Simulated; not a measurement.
# La₃Tl: geometry relaxation

System: La₃Tl (Pm-3m, 4 atoms in the cell).
Method: DFT, PBEsol, plane waves, PAW, no spin polarisation.

The structure was built on a prototype by a generator; it need not be a known phase. Figures and captions count atoms from 1; the log counts them from 0 in places.

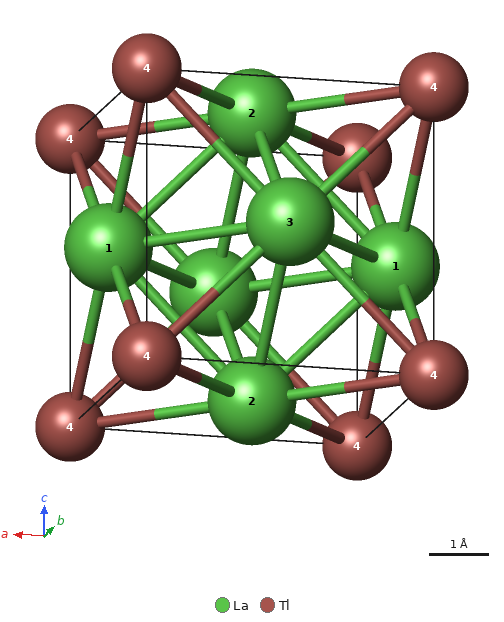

**Figure 1.** The input geometry (ball-and-stick view of the cell of the calculation, seen at an oblique angle; atoms are numbered from 1 in the order of the input). An atom can appear more than once, as a periodic image. Near neighbours in the periodic cell (some may lie outside the picture): La has 8 La at 3.59 Å and 4 Tl at 3.59 Å; Tl has 12 La at 3.59 Å.

Input file
```yaml
crystal:
  lattice:
    - [5.07681316, 0.0, 0.0]
    - [0.0, 5.07681316, 0.0]
    - [0.0, 0.0, 5.07681316]
  atoms:
    - { symbol: La, position: [0.0, 0.5, 0.5] }
    - { symbol: La, position: [0.5, 0.5, 0.0] }
    - { symbol: La, position: [0.5, 0.0, 0.5] }
    - { symbol: Tl, position: [0.0, 0.0, 0.0] }
basis:
  ecutwfc: 420
kpoints:
  mp_grid: { grid: [6, 6, 6] }
hamiltonian:
  xc: pbesol
scf:
  occupations: { method: gaussian, width: 0.05 }
  n_extra_bands: 1
  mixing: { preconditioner: kerker }
output:
  forces: true
  eigenvalues: true
  stress: true
relax:
  adjacent_minimum: "off"
  f_tol: 0.005
  max_steps: 80
  cell: { stress_tol: 0.05 }
```

Run as:
```bash
dft run input.yaml --threads 8 --pin off --max-ram 14336MiB --backend cpu --events-out ev --progress --plain --runs-dir out
```

Log
```
scf.n_extra_bands = 1 over 23 filled bands (N_el = 46.0): the run solves 24 bands
Engine: dft, x86_64-unknown-linux-gnu
Pseudopotentials: kind: paw
Pseudopotential: La, paw, valence charge 11, recommended cutoff 420 eV (normal), La.paw
Pseudopotential: Tl, paw, valence charge 13, recommended cutoff 420 eV (normal), Tl.paw
Functional definition: PBEsol
  exchange = pbesol_x
  correlation = pbesol_c
Crystal: 4 atoms, lattice volume = 130.850 Å³
Basis set: ecut = 420 eV, 2517 PW (Γ), exchange–correlation on 72×72×72 points (8 copies of the dense FFT grid, shifted against one another)
Bands: 24, of which v1, the nominal top of the filled ones, is band 23 counted from 1 (22 counted from 0)
Symmetry: 48 space group operations
Space group: Pm-3m (ITA 221), of the structure as read, at distance tolerance 5.1e-5 Å
k-points: 20 of 216
Non-local potential: La, projectors of the file, l = 0: 3, l = 1: 2, l = 2: 2, l = 3: 3
Non-local potential: Tl, projectors of the file, l = 0: 2, l = 1: 2, l = 2: 2, l = 3: 1
PAW form: soft (Blöchl's): semilocal exchange-correlation on the pseudo side does not see the compensation charge
PAW frozen core: La, regenerated for the run's functional, and the local potential with it (the file was generated under x = pbe(κ = 0.804, μ = 0.2195149727645171), c = pbe(β = 0.06672455060314922))
PAW frozen core: Tl, regenerated for the run's functional, and the local potential with it (the file was generated under x = pbe(κ = 0.804, μ = 0.2195149727645171), c = pbe(β = 0.06672455060314922))
PAW one-centre angular grid: La, 590 points (default); XC on 64 Gauss nodes
PAW one-centre angular grid: Tl, 590 points (default); XC on 64 Gauss nodes
Initial density: superposition of atomic densities (neutral atoms: chi_scale 0, normalization atom), corrected by the library's trained network
Initial wavefunctions: pseudopotential atomic-orbital guess
Functional: x = pbesol(κ = 0.804, μ = 0.12345679012345678), c = pbesol(β = 0.046)
SCF iter   1: F=—  HF=-29780.587464 eV  |F-HF|=—  |Δ(HF+E_count)|=         —  Δρ=4.39e-3  dr2=6.24e-2  ethr=1.77e-3  ⟨swp⟩=5.3  Hψ=2302  notcnv=0
SCF iter   2: F=—  HF=-29780.577212 eV  |F-HF|=—  |Δ(HF+E_count)|=   1.03e-2  Δρ=2.81e-3  dr2=2.77e-2  ethr=1.36e-4  ⟨swp⟩=1.5  Hψ=715  notcnv=0
SCF iter   3: F=—  HF=-29780.571022 eV  |F-HF|=—  |Δ(HF+E_count)|=   6.19e-3  Δρ=4.99e-4  dr2=2.56e-4  ethr=6.03e-5  ⟨swp⟩=2.0  Hψ=655  notcnv=0
SCF iter   4: F=—  HF=-29780.570988 eV  |F-HF|=—  |Δ(HF+E_count)|=   3.42e-5  Δρ=1.52e-4  dr2=4.40e-5  ethr=5.56e-7  ⟨swp⟩=2.0  Hψ=927  notcnv=0
SCF iter   5: F=—  HF=-29780.571011 eV  |F-HF|=—  |Δ(HF+E_count)|=   2.25e-5  Δρ=3.14e-5  dr2=1.35e-6  ethr=9.58e-8  ⟨swp⟩=2.2  Hψ=654  notcnv=0
SCF iter   6: F=-29780.571011 eV  HF=-29780.571011 eV  |F-HF|=1.96e-8  |Δ(HF+E_count)|=   1.71e-8  Δρ=6.08e-6  dr2=6.44e-8  ethr=2.17e-10  ⟨swp⟩=6.8  Hψ=2542  notcnv=0
SCF 1 converged in 6 iterations: F = -29780.571011 eV  dr2 = 6.44e-8
  greatest PAW one-centre occupation: 0.973 electrons in one spin orbital (limit 2), on the La atom at site 2 (counted from 0), in its partial waves of l = 0
relax step   1: F+E_penalty+E_count = -29780.57101055 eV  Δ(F+E_penalty+E_count) = +0.000e0 eV  max|allowed force component| = 7.639e-29 eV/Å  Δτ_max = 0.0000 Å  P = -2.608 GPa  Ω = 130.850 Å³  (6 SCF iters, dr2 threshold 1.00e-7 eV, accepted)
Crystal: 4 atoms, lattice volume = 121.749 Å³
Basis set: ecut = 420 eV, 2373 PW (Γ), exchange–correlation on 72×72×72 points (8 copies of the dense FFT grid, shifted against one another)
Initial density: handed on by an earlier stage of this run
Initial wavefunctions: those handed on with the density
iter 1 solved again at ethr=1.33e-4 eV; its pass at ethr=3.10e-3 eV (dr2=6.13e-2 eV) is discarded
SCF iter   1: F=—  HF=-29780.663939 eV  |F-HF|=—  |Δ(HF+E_count)|=         —  Δρ=4.29e-3  dr2=6.17e-2  ethr=1.33e-4  ⟨swp⟩=1.1  Hψ=3055  notcnv=0
SCF iter   2: F=—  HF=-29780.650316 eV  |F-HF|=—  |Δ(HF+E_count)|=   1.36e-2  Δρ=2.44e-3  dr2=2.18e-2  ethr=1.33e-4  ⟨swp⟩=2.0  Hψ=553  notcnv=0
SCF iter   3: F=—  HF=-29780.643492 eV  |F-HF|=—  |Δ(HF+E_count)|=   6.82e-3  Δρ=4.39e-4  dr2=3.66e-4  ethr=4.73e-5  ⟨swp⟩=2.0  Hψ=717  notcnv=0
SCF iter   4: F=—  HF=-29780.643432 eV  |F-HF|=—  |Δ(HF+E_count)|=   5.98e-5  Δρ=7.13e-5  dr2=1.11e-5  ethr=7.95e-7  ⟨swp⟩=2.0  Hψ=768  notcnv=0
SCF iter   5: F=—  HF=-29780.643430 eV  |F-HF|=—  |Δ(HF+E_count)|=   1.50e-6  Δρ=2.21e-5  dr2=7.17e-7  ethr=2.42e-8  ⟨swp⟩=2.1  Hψ=822  notcnv=0
SCF iter   6: F=-29780.643430 eV  HF=-29780.643430 eV  |F-HF|=9.96e-9  |Δ(HF+E_count)|=   4.78e-8  Δρ=4.66e-6  dr2=3.73e-8  ethr=8.70e-10  ⟨swp⟩=5.2  Hψ=2208  notcnv=0
SCF 2 converged in 6 iterations: F = -29780.643430 eV  dr2 = 3.73e-8
relax step   2: F+E_penalty+E_count = -29780.64343016 eV  Δ(F+E_penalty+E_count) = -7.242e-2 eV  max|allowed force component| = 6.771e-30 eV/Å  Δτ_max = 0.0000 Å  P = +0.285 GPa  Ω = 121.749 Å³  energy of the carried Pulay correction = +7.112e-4 eV  (6 SCF iters, dr2 threshold 4.00e-7 eV, accepted)
Crystal: 4 atoms, lattice volume = 122.588 Å³
iter 1 solved again at ethr=9.62e-7 eV; its pass at ethr=3.10e-3 eV (dr2=4.42e-4 eV) is discarded
SCF iter   1: F=—  HF=-29780.644212 eV  |F-HF|=—  |Δ(HF+E_count)|=         —  Δρ=4.23e-4  dr2=5.91e-4  ethr=9.62e-7  ⟨swp⟩=2.0  Hψ=3001  notcnv=0
SCF iter   2: F=—  HF=-29780.644081 eV  |F-HF|=—  |Δ(HF+E_count)|=   1.31e-4  Δρ=2.36e-4  dr2=2.00e-4  ethr=9.62e-7  ⟨swp⟩=2.5  Hψ=635  notcnv=0
SCF iter   3: F=—  HF=-29780.644015 eV  |F-HF|=—  |Δ(HF+E_count)|=   6.57e-5  Δρ=3.96e-5  dr2=4.89e-6  ethr=4.35e-7  ⟨swp⟩=2.0  Hψ=694  notcnv=0
SCF iter   4: F=-29780.644014 eV  HF=-29780.644014 eV  |F-HF|=3.45e-8  |Δ(HF+E_count)|=   1.18e-6  Δρ=8.86e-6  dr2=9.28e-8  ethr=4.41e-10  ⟨swp⟩=4.2  Hψ=2702  notcnv=0
SCF 3 converged in 4 iterations: F = -29780.644014 eV  dr2 = 9.28e-8
relax step   3: F+E_penalty+E_count = -29780.64401403 eV  Δ(F+E_penalty+E_count) = -5.839e-4 eV  max|allowed force component| = 1.265e-30 eV/Å  Δτ_max = 0.0000 Å  P = -0.034 GPa  Ω = 122.588 Å³  energy of the carried Pulay correction = +6.435e-4 eV  (4 SCF iters, dr2 threshold 2.03e-7 eV, accepted)
Initial wavefunctions: pseudopotential atomic-orbital guess (no wavefunctions were taken with the density)
iter 1 solved again at ethr=1.40e-7 eV; its pass at ethr=3.10e-3 eV (dr2=6.42e-5 eV) is discarded
SCF iter   1: F=—  HF=-29780.643366 eV  |F-HF|=—  |Δ(HF+E_count)|=         —  Δρ=5.36e-5  dr2=6.36e-7  ethr=1.40e-7  ⟨swp⟩=3.6  Hψ=3773  notcnv=0
SCF iter   2: F=—  HF=-29780.643364 eV  |F-HF|=—  |Δ(HF+E_count)|=   2.27e-6  Δρ=2.80e-5  dr2=1.59e-7  ethr=1.38e-9  ⟨swp⟩=2.0  Hψ=687  notcnv=0
SCF iter   3: F=—  HF=-29780.643364 eV  |F-HF|=—  |Δ(HF+E_count)|=   1.48e-7  Δρ=3.73e-6  dr2=7.44e-9  ethr=3.45e-10  ⟨swp⟩=2.0  Hψ=636  notcnv=0
SCF iter   4: F=—  HF=-29780.643364 eV  |F-HF|=—  |Δ(HF+E_count)|=  4.77e-10  Δρ=5.30e-7  dr2=5.11e-10  ethr=1.62e-11  ⟨swp⟩=2.0  Hψ=924  notcnv=0
SCF iter   5: F=—  HF=-29780.643364 eV  |F-HF|=—  |Δ(HF+E_count)|=  1.09e-11  Δρ=1.77e-7  dr2=6.85e-11  ethr=1.11e-12  ⟨swp⟩=2.0  Hψ=627  notcnv=0
SCF iter   6: F=-29780.643364 eV  HF=-29780.643364 eV  |F-HF|=1.09e-11  |Δ(HF+E_count)|=  7.28e-12  Δρ=3.64e-8  dr2=1.80e-12  ethr=1.00e-12  ⟨swp⟩=4.7  Hψ=2013  notcnv=0
SCF 4 converged in 6 iterations: F = -29780.643364 eV  dr2 = 1.80e-12
  greatest PAW one-centre occupation: 0.973 electrons in one spin orbital (limit 2), on the La atom at site 1 (counted from 0), in its partial waves of l = 0
relax step   4: F+E_penalty+E_count = -29780.64336420 eV  Δ(F+E_penalty+E_count) = +6.498e-4 eV  max|allowed force component| = 2.193e-30 eV/Å  Δτ_max = 0.0000 Å  P = -0.034 GPa  Ω = 122.588 Å³  stress off target by 3.41e-2 GPa  SCF on the basis re-selected at this cell (its energy is not comparable with the rows above)  (6 SCF iters)
```

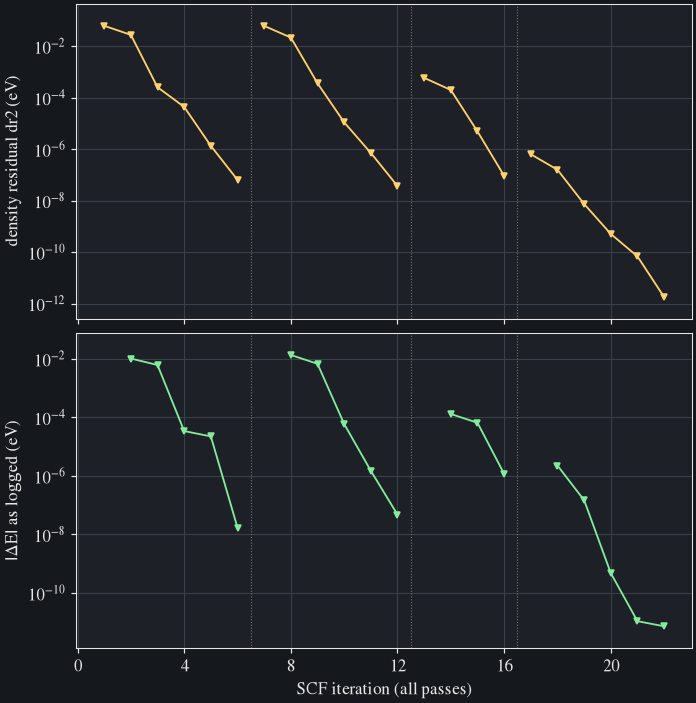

**Figure 2.** Convergence of the self-consistent field: density residual dr2 and size of the energy change against the SCF iteration. The dotted lines part the SCF passes of the relaxation: geometry steps, rejected trials and re-solves on a re-selected basis. The passes take 6, 6, 4 and 6 iterations.

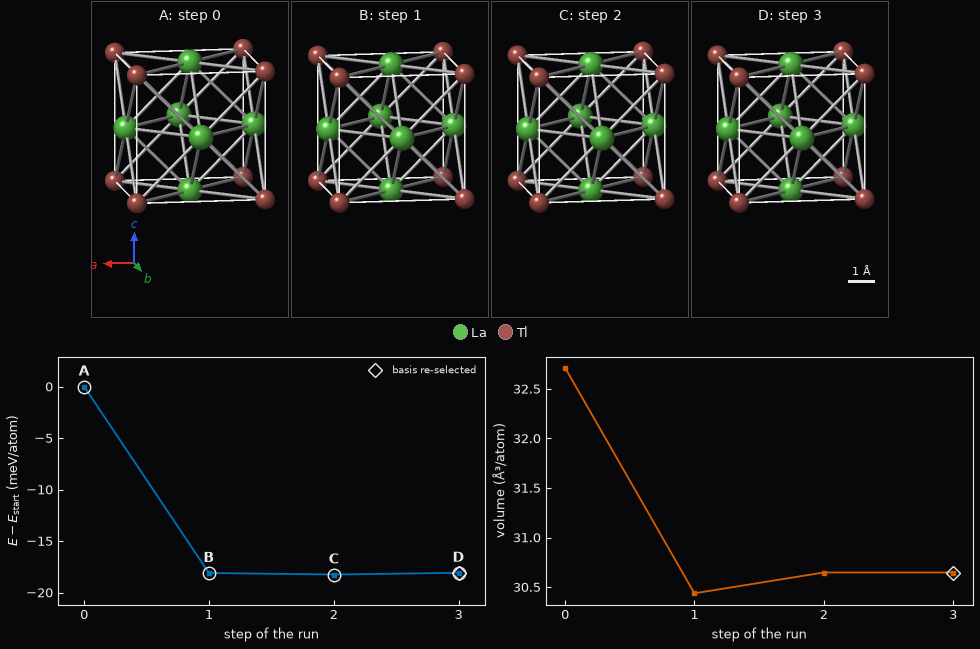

**Figure 3.** Frames of the relaxation (ball-and-stick view of the cell of the calculation, seen at an oblique angle) above the curves, on which the letters mark them (the first geometry is step 0 here and step 1 in the log).

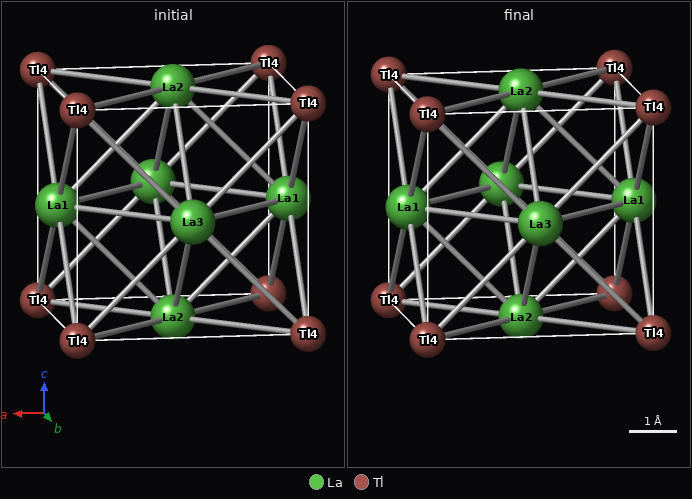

**Figure 4.** Before (left) and after (right) the relaxation, at one scale (ball-and-stick view of the cell of the calculation, seen at an oblique angle). The atoms keep their places relative to the cell (all moves are under 0.005 Å). The drawn cell changes as follows: a = b = c 5.077 → 4.968 Å (−2.2 %); the volume changes by −6.3 %. Among the contacts that change: La1–Tl4 3.590 → 3.513 Å, La1–La2 3.590 → 3.513 Å. The space group stays Pm-3m (No. 221). The energy falls by 18.3 meV per atom in 2 geometry steps. All forces vanish by symmetry, so only the cell relaxes. The pressure goes from −2.61 to −0.03 GPa. A last SCF at the same geometry on a re-selected plane-wave basis shifts the energy by +0.2 meV per atom. (Atoms are counted from 1 in the order of the input.)

```
basis re-selected at this cell: Δ(F+E_penalty+E_count) = +6.498e-4 eV, ΔP = +0.000 GPa vs the last step (what re-selecting the basis moved, of the pressure what is left beyond the Pulay correction that the steps carried, after the strain that the cell walked since its last selection, with what the two solves' SCF thresholds leave and, on support functions, any second-order correction that the steps lacked; it is no measure of the basis error at this ecutwfc). This SCF's stress stands 3.41e-2 GPa from its target on what of the cell is left free (relax.cell.stress_tol is 5.00e-2 GPa) and its largest allowed force component is 2.19e-30 eV/Å (relax.f_tol is 5.00e-3 eV/Å): within both
SCF converged after 6 iterations
Free energy (F): -29780.643364 eV
Harris-Foulkes:  -29780.643364 eV  (|F-HF|=1.09e-11)
Internal energy: -29780.636830 eV  (E = F + TS)
E sigma→0 (E₀):  -29780.640097 eV
Entropy (-TS):   -0.006534 eV (-1.633 meV/atom)
Fermi energy:    12.468501 eV
--- Per-component energies (eV) ---
  E_band       = -46.011538
  E_kinetic    = 920.167158
  E_local      = -1750.007059  (includes V_loc(G=0)·N_el)
  E_nonlocal   = 607.325310
  E_hartree    = 617.121364
  E_xc         = -646.248121
  E_vxc        = -587.636057  (∫ρ·V_xc dr)
  E_paw        = -26004.504617  (= ΣΔE_a)
  E_vpaw       = -470.103615  (= ΣTr[D̂ρ^β])
  E_aug_tail   = 0.000034  (compensation charges beyond the density's cutoff)
  E_ewald      = -3525.037692
  E_core_change = 0.546793  (= ΣΔE_core)
  E_smearing   = -0.006534  (= −TS)
  E_closure    = 0.000000  (closes the sum)
  Σ components = -29780.643364   (vs F -29780.643364, Δ=0.00e0)
--- Forces (eV/Å), atoms counted from 1 ---
  atom   1  La    -0.00000000     0.00000000     0.00000000
  atom   2  La    -0.00000000    -0.00000000     0.00000000
  atom   3  La    -0.00000000    -0.00000000     0.00000000
  atom   4  Tl    -0.00000000     0.00000000     0.00000000
  max |Σ_I F_I| component: 3.28e-30 eV/Å
--- Stress (GPa, compression-positive) ---
       -0.034080       0.000000       0.000000
        0.000000      -0.034080       0.000000
        0.000000       0.000000      -0.034080
  P = ⅓ Tr σ = -0.0341 GPa (-0.341 kbar)
--- Band table (eV; the first three rows and the last of 20) ---
  k-point 0: bands = ["-20.2763", "-19.8725", "-19.8725", "-4.6124", "-4.6124", "-4.6124", "-3.5986", "-3.5986", "-3.5986", "-3.0718", "-3.0718", "-3.0718", "1.4807", "1.4807", "1.4807", "1.4908", "1.4908", "5.4656", "9.7480", "11.5983", "11.5983", "11.5983", "11.6567", "11.6567"]
  k-point 1: bands = ["-20.2531", "-19.8971", "-19.8721", "-4.5607", "-4.5607", "-4.5350", "-3.6284", "-3.6284", "-3.6192", "-3.2082", "-3.1168", "-3.1168", "1.4816", "1.5004", "1.5004", "1.5015", "1.5068", "5.6708", "10.0345", "11.3100", "11.6453", "11.6881", "11.6881", "11.9293"]
  k-point 2: bands = ["-20.1928", "-19.9600", "-19.8711", "-4.4338", "-4.4338", "-4.3110", "-3.7178", "-3.7178", "-3.6597", "-3.5461", "-3.2001", "-3.2001", "1.4833", "1.5230", "1.5382", "1.5397", "1.5397", "6.1532", "10.3559", "10.7761", "11.7436", "11.7436", "11.7511", "12.6459"]
  k-point 19: bands = ["-20.0044", "-20.0044", "-20.0044", "-5.1602", "-4.4971", "-4.4971", "-4.4971", "-3.1215", "-3.1215", "-3.0683", "-3.0683", "-3.0683", "1.4868", "1.4868", "1.4868", "1.5468", "1.5468", "5.8282", "11.4261", "11.4261", "11.4261", "12.8628", "12.8628", "12.8628"]
--- Relaxed structure (3 steps of the walk, 3 accepted, 1 SCFs on fresh bases) ---
  F+E_penalty+E_count = -29780.64336420 eV   max|allowed force component| = 2.193e-30 eV/Å   (the final SCF, on the basis selected at the relaxed cell)
  cell:  # Å, volume = 122.5882 Å³
    - [4.967633322576159, 2.5679065925163148e-34, -3.209883240645393e-34]
    - [0.0, 4.967633322576159, 1.6049416203226967e-35]
    - [-5.777789833161708e-34, 1.6049416203226967e-35, 4.967633322576159]
  atoms:
    - { symbol: La, position: [2.054856108216343e-34, 0.5, 0.5] }
    - { symbol: La, position: [0.5, 0.5, 2.212921962694258e-35] }
    - { symbol: La, position: [0.5, -4.50487685262703e-35, 0.5] }
    - { symbol: Tl, position: [-1.1064609813478198e-34, -7.903292723894389e-37, -9.483951268688651e-36] }
```

Trajectory as extended XYZ (Å, eV, eV/Å), 4 frames, from step=1 to step=4
```
4
Lattice="5.0768 0.0000 0.0000 0.0000 5.0768 0.0000 0.0000 0.0000 5.0768" Properties=species:S:1:pos:R:3:forces:R:3 step=1 energy=-29780.57101 pressure_GPa=-2.61
La    0.0000    2.5384    2.5384    0.0000   0.0000   0.0000
La    2.5384    2.5384    0.0000    0.0000   0.0000   0.0000
La    2.5384    0.0000    2.5384    0.0000   0.0000   0.0000
Tl    0.0000    0.0000    0.0000    0.0000   0.0000   0.0000
4
Lattice="4.9563 0.0000 0.0000 0.0000 4.9563 0.0000 0.0000 0.0000 4.9563" Properties=species:S:1:pos:R:3:forces:R:3 step=2 energy=-29780.64343 pressure_GPa=0.28
La    0.0000    2.4781    2.4781    0.0000   0.0000   0.0000
La    2.4781    2.4781    0.0000    0.0000   0.0000   0.0000
La    2.4781    0.0000    2.4781    0.0000   0.0000   0.0000
Tl    0.0000    0.0000    0.0000    0.0000   0.0000   0.0000
4
Lattice="4.9676 0.0000 0.0000 0.0000 4.9676 0.0000 0.0000 0.0000 4.9676" Properties=species:S:1:pos:R:3:forces:R:3 step=3 energy=-29780.64401 pressure_GPa=-0.03
La    0.0000    2.4838    2.4838    0.0000   0.0000   0.0000
La    2.4838    2.4838    0.0000    0.0000   0.0000   0.0000
La    2.4838    0.0000    2.4838    0.0000   0.0000   0.0000
Tl    0.0000    0.0000    0.0000    0.0000   0.0000   0.0000
4
Lattice="4.9676 0.0000 0.0000 0.0000 4.9676 0.0000 0.0000 0.0000 4.9676" Properties=species:S:1:pos:R:3:forces:R:3 step=4 energy=-29780.64336 pressure_GPa=-0.03
La    0.0000    2.4838    2.4838    0.0000   0.0000   0.0000
La    2.4838    2.4838    0.0000    0.0000   0.0000   0.0000
La    2.4838    0.0000    2.4838    0.0000   0.0000   0.0000
Tl    0.0000    0.0000    0.0000    0.0000   0.0000   0.0000
```

Summary

```json
{"quantity": "outcome", "value": "converged"}
{"quantity": "space group (tolerance 0.01 Å)", "value": "Pm-3m (221)"}
{"quantity": "electrons treated", "value": "46"}
{"quantity": "free energy", "value": "−29780.6434 eV"}
{"quantity": "Fermi energy", "value": "12.469 eV"}
{"quantity": "gap on the k-point mesh", "value": "none (metallic)"}
{"quantity": "pressure", "value": "−0.03 GPa"}
{"quantity": "final volume", "value": "122.59 Å³"}
{"quantity": "largest force (length of the vector) at the end", "value": "under 0.001 eV/Å"}
{"quantity": "final cell", "value": "a = 4.968 Å, b = 4.968 Å, c = 4.968 Å, α = 90.00°, β = 90.00°, γ = 90.00°"}
{"quantity": "hardware", "value": "8 threads of Intel Xeon (Granite Rapids), 32 GiB of memory available, shared host"}
{"quantity": "wall time", "value": "2.3 s (CPU time 14 s)"}
{"quantity": "peak memory", "value": "0.65 GiB"}
```

Remarks

Settings chosen away from the usual ones: scf.n_extra_bands set to 1; scf.mixing.preconditioner set to kerker. Spin–orbit coupling is left out, which matters for Tl.
